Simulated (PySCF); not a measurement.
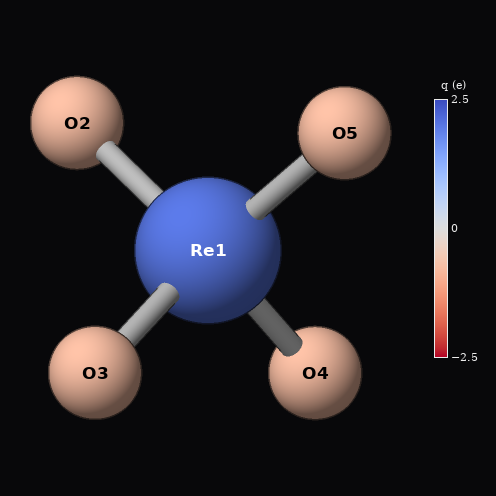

Atoms are coloured by their atomic polar tensor charges. The species has charge −1 and is a spin singlet. The geometry was computed by an optimisation with PBE/def2-SVPD with core potentials. Properties computed with RKS-based PBE, Re def2-SVPD with ECP60, O def2-SVPD; scalar-relativistic core potentials; density fitting (PySCF 2.14.0).

Give the atomic polar tensor charges atom by atom.

```csv
atom,value (e)
Re1,2.00
O2,−0.75
O3,−0.75
O4,−0.75
O5,−0.75
```

The search tried a few shapes and spins; others may lie lower.

Time and hardware: the PySCF run behind this (5 atoms in its input) took 17 s (wall time) on 4 threads (processor not recorded).
